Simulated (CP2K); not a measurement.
# PBE/TZV2P-MOLOPT-PBE-GTH (core potential) run of ICl (iodine monochloride)

What is the vertical ionisation energy of ICl (iodine monochloride) at PBE/TZV2P-MOLOPT-PBE-GTH (core potential)? 

Program for the calculation: CP2K 2026.2.

1 further run of the same task is left out (set aside as unsound or not needed).

## (1) Starting point

The species is ICl (2 atoms), meant as a singlet with charge 0. As SMILES, `ClI`. The shape is that of a PBE0-D4/def2-TZVP optimisation.

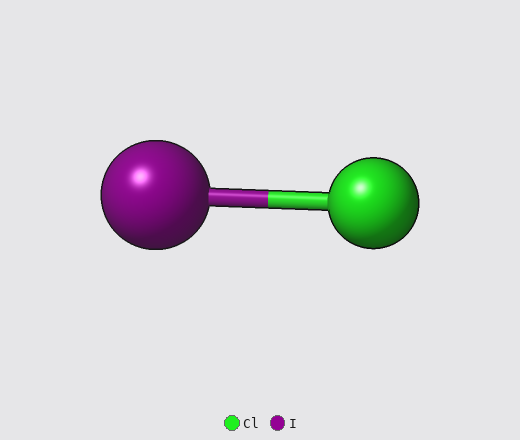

Viewed from a chosen angle; chlorine green, iodine purple.

## (2) The energy at PBE/TZV2P-MOLOPT-PBE-GTH (core potential)

File calc.inp:

```
&FORCE_EVAL
  METHOD Quickstep
  &DFT
    BASIS_SET_FILE_NAME BASIS_MOLOPT_UZH
    POTENTIAL_FILE_NAME POTENTIAL_UZH
    &QS
      METHOD GPW
      EPS_DEFAULT 1.0E-10
    &END QS
    &MGRID
      CUTOFF 400
      REL_CUTOFF 50
      NGRIDS 4
    &END MGRID
    &POISSON
      PERIODIC NONE
      POISSON_SOLVER MULTIPOLE
    &END POISSON
    &SCF
      SCF_GUESS ATOMIC
      EPS_SCF 1.0E-06
      MAX_SCF 150
      ADDED_MOS 10
      &DIAGONALIZATION
        ALGORITHM STANDARD
      &END DIAGONALIZATION
      &MIXING
        METHOD BROYDEN_MIXING
        ALPHA 0.4
        NBUFFER 4
      &END MIXING
    &END SCF
    &XC
      &XC_FUNCTIONAL PBE
      &END XC_FUNCTIONAL
    &END XC
    &PRINT
      &MOMENTS
        PERIODIC F
        REFERENCE COM
        MAX_MOMENT 1
      &END MOMENTS
      &MO ON
        ENERGIES T
        OCCUPATION_NUMBERS T
        NDIGITS 6
        &EACH
          QS_SCF 0
        &END EACH
        ADD_LAST NUMERIC
      &END MO
      &HIRSHFELD OFF
      &END HIRSHFELD
    &END PRINT
  &END DFT
  &SUBSYS
    &CELL
      ABC 7 7 9.3
      PERIODIC NONE
    &END CELL
    &COORD
      UNIT bohr
      Cl     0.0000000     0.0000000    -0.0048755
      I      0.0000000     0.0000000     4.3635666
    &END COORD
    &TOPOLOGY
      &CENTER_COORDINATES
      &END CENTER_COORDINATES
    &END TOPOLOGY
    &KIND Cl
      BASIS_SET TZV2P-MOLOPT-PBE-GTH-q7
      POTENTIAL GTH-PBE-q7
    &END KIND
    &KIND I
      BASIS_SET TZV2P-MOLOPT-PBE-GTH-q7
      POTENTIAL GTH-PBE-q7
    &END KIND
  &END SUBSYS
&END FORCE_EVAL
&GLOBAL
  PROJECT_NAME calc
  RUN_TYPE ENERGY
  PRINT_LEVEL MEDIUM
&END GLOBAL
```

The run is started by

```
$ OMP_NUM_THREADS=1 cp2k.psmp -i calc.inp -o calc.out
```

Standard output:

```text
CP2K| version string:                                       CP2K version 2026.2
[...]
 GLOBAL| Method name                                                        CP2K
[...]
 GLOBAL| Run type                                                         ENERGY
[...]
 DFT| Spin restricted Kohn-Sham (RKS) calculation                            RKS
 DFT| Multiplicity                                                             1
[...]
 DFT| Charge                                                                   0
[...]
 FUNCTIONAL| PBE:
 QS| Method:                                                                 GPW
[...]
 QS| Density cutoff [a.u.]:                                                200.0
[...]
 QS| Relative density cutoff [a.u.]:                                        25.0
[...]
                             - Atoms:                                          2
[...]
                             - Spherical basis functions:                     58
[...]
 Number of electrons:                                                         14
[...]
     1 NoMix/Diag. 0.40E+00    0.9     1.13084130       -26.4774222424 -2.65E+01
[...]
    17 Broy./Diag. 0.40E+00    1.1     0.00000049       -26.4273015780  6.78E-08
  *** SCF run converged in    17 steps ***
[...]
  Overlap energy of the core charge distribution:               0.00000000348431
  Self energy of the core charge distribution:                -58.38495938050556
  Core Hamiltonian energy:                                     12.62093842385164
  Hartree energy:                                              24.46360944884474
  Exchange-correlation energy:                                 -5.12689007372216
  Total energy:                                               -26.42730157804703
[...]
                     Mulliken Population Analysis
 #  Atom  Element  Kind  Atomic population                           Net charge
       1     Cl       1          7.198200                             -0.198200
       2     I        2          6.801800                              0.198200
 # Total charge                             14.000000                  0.000000
[...]
  Dipole moment [Debye]
    X=  0.4967459E-11 Y=  0.5011604E-11 Z=  0.9906110E+00  Total=      0.9906110
 ENERGY| Total FORCE_EVAL ( QS ) energy [hartree]            -26.427301578047032
[...]
```

Wall time 20 s (1 thread of Arm Neoverse N1, shared host); peak memory 0.66 GiB.

## (3) The doublet cation, same level

File calc.inp:

```
&GLOBAL
   PROJECT calc
   RUN_TYPE ENERGY
   PRINT_LEVEL MEDIUM
&END

&FORCE_EVAL
   METHOD Quickstep
   &DFT
      BASIS_SET_FILE_NAME BASIS_MOLOPT_UZH
      POTENTIAL_FILE_NAME POTENTIAL_UZH
      CHARGE 1
      MULTIPLICITY 2
      UNRESTRICTED_KOHN_SHAM T
      &QS
         METHOD GPW
         EPS_DEFAULT 1.0E-10
      &END
      &MGRID
         CUTOFF 400
         REL_CUTOFF 50
         NGRIDS 4
      &END
      &POISSON
         PERIODIC NONE
         POISSON_SOLVER MULTIPOLE
      &END
      &SCF
         SCF_GUESS ATOMIC
         EPS_SCF 1.0E-06
         MAX_SCF 150
         ADDED_MOS 10
         &DIAGONALIZATION
            ALGORITHM STANDARD
         &END
         &MIXING
            METHOD DIRECT_P_MIXING
            ALPHA 0.4
         &END
      &END
      &XC
         &XC_FUNCTIONAL PBE
         &END
      &END
      &PRINT
         &MOMENTS
            PERIODIC F
            REFERENCE COM
            MAX_MOMENT 1
         &END
         &MO ON
            ENERGIES T
            OCCUPATION_NUMBERS T
            NDIGITS 6
            &EACH
               QS_SCF 0
            &END
            ADD_LAST NUMERIC
         &END
         &HIRSHFELD OFF
         &END
      &END
   &END
   &SUBSYS
      &CELL
         ABC [angstrom] 7 7 9.3
         PERIODIC NONE
      &END
      &COORD
         Cl     3.500000     3.500000     3.494160
         I      3.500000     3.500000     5.805840
      &END
      &KIND Cl
         BASIS_SET TZV2P-MOLOPT-PBE-GTH-q7
         POTENTIAL GTH-PBE-q7
      &END
      &KIND I
         BASIS_SET TZV2P-MOLOPT-PBE-GTH-q7
         POTENTIAL GTH-PBE-q7
      &END
   &END
&END
```

The run is started by

```
$ OMP_NUM_THREADS=1 cp2k.psmp -i calc.inp > calc.out 2>&1
```

Standard output:

```text
CP2K| version string:                                       CP2K version 2026.2
[...]
 GLOBAL| Method name                                                        CP2K
[...]
 GLOBAL| Run type                                                         ENERGY
[...]
 DFT| Spin unrestricted (spin-polarized) Kohn-Sham calculation               UKS
 DFT| Multiplicity                                                             2
[...]
 DFT| Charge                                                                   1
[...]
 FUNCTIONAL| PBE:
 QS| Method:                                                                 GPW
[...]
 QS| Density cutoff [a.u.]:                                                200.0
[...]
 QS| Relative density cutoff [a.u.]:                                        25.0
[...]
                             - Atoms:                                          2
[...]
                             - Spherical basis functions:                     58
[...]
 Number of electrons:                                                          7
[...]
     1 P_Mix/Diag. 0.40E+00    1.5     0.64580184       -25.8922974176 -2.59E+01
[...]
    89 DIIS/Diag.  0.40E-07    1.7     0.00000049       -26.0657729570 -9.31E-13
  *** SCF run converged in    89 steps ***
[...]
  Overlap energy of the core charge distribution:               0.00000000348431
  Self energy of the core charge distribution:                -58.38495938050556
  Core Hamiltonian energy:                                     12.31002984239050
  Hartree energy:                                              24.83095038885894
  Exchange-correlation energy:                                 -4.82179381126207
  Total energy:                                               -26.06577295703387
[...]
  Ideal and single determinant S**2 :                    0.750000       0.752476
[...]
                     Mulliken Population Analysis
 #  Atom  Element  Kind  Atomic population (alpha,beta) Net charge  Spin moment
       1     Cl       1         3.572999     3.277221     0.149780     0.295778
       2     I        2         3.427001     2.722779     0.850220     0.704222
 # Total charge and spin        7.000000     6.000000     1.000000     1.000000
[...]
  Dipole moment [Debye]
    X= -0.5492154E-11 Y= -0.5492693E-11 Z= -0.1033723E+00  Total=      0.1033723
 ENERGY| Total FORCE_EVAL ( QS ) energy [hartree]            -26.065772957033872
[...]
```

Wall time 2.5 min (1 thread of Arm Neoverse N1, shared host); peak memory 0.58 GiB.

## (4) What came out

At PBE/TZV2P-MOLOPT-PBE-GTH (core potential):

| quantity | value |
| --- | --- |
| singlet ICl: total energy | -26.42730 Eh |
| singlet ICl: dipole moment | 0.99 D |
| singlet ICl: HOMO energy | -6.41 eV |
| singlet ICl: LUMO energy | -4.15 eV |
| singlet ICl: HOMO–LUMO gap | 2.26 eV |
| doublet cation: total energy | -26.06577 Eh |
| doublet cation: HOMO energy (highest over α and β) | -13.37 eV |
| doublet cation: LUMO energy (lowest over α and β) | -13.25 eV |
| doublet cation: ⟨S²⟩ | 0.752 |
| vertical ionisation energy (to the doublet cation) | 9.838 eV |

The vertical ionisation energy comes to 9.84 eV (949 kJ/mol). −ε(HOMO) before ionisation, 6.41 eV, is 3.43 eV below this ionisation energy.
